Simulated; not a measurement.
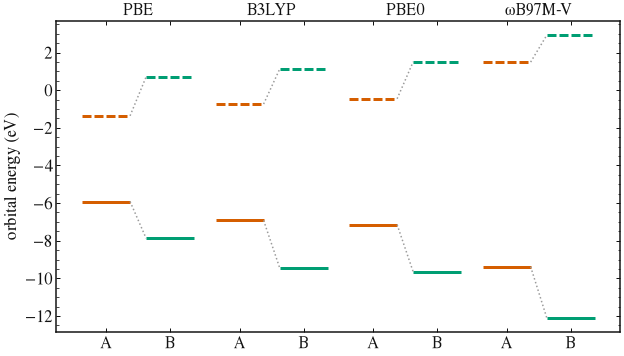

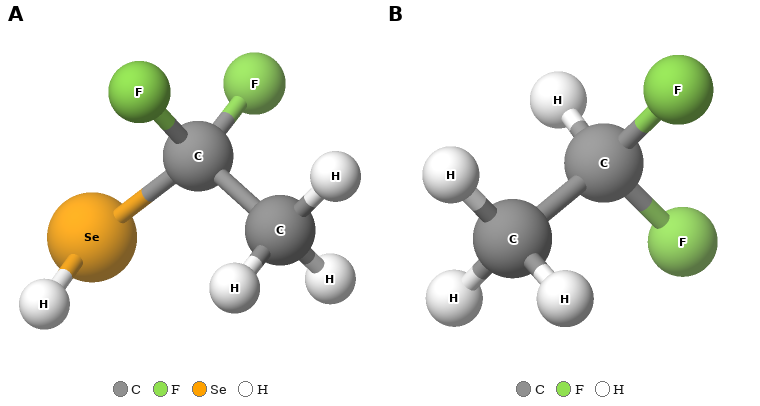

One change: A, C₂H₄F₂Se (SMILES CC(F)(F)[SeH]), becomes B, C₂H₄F₂ (SMILES CC(F)F). SeH on C is replaced by H. HOMO (solid) and LUMO (dashed) computed in def2-TZVPP at PBE0-D4/def2-TZVP geometries, both minima by their frequencies, gas phase. Empty levels above zero depend strongly on the basis.

What does the change do to HOMO and LUMO?

PBE: the HOMO falls by 1.95 eV, the LUMO rises by 2.07 eV, and the separation goes from 4.56 to 8.58 eV. B3LYP: the HOMO falls by 2.52 eV, the LUMO rises by 1.85 eV, and the separation goes from 6.18 to 10.55 eV. PBE0: the HOMO falls by 2.50 eV, the LUMO rises by 1.96 eV, and the separation goes from 6.69 to 11.15 eV. ωB97M-V: the HOMO falls by 2.70 eV, the LUMO rises by 1.42 eV, and the separation goes from 10.88 to 15.00 eV.

Do the functionals agree on the effect?

They agree on the direction for both levels; the HOMO shift lies between −2.70 and −1.95 eV and the LUMO shift between 1.42 and 2.07 eV, while the separations themselves differ by up to 6.4 eV between functionals.
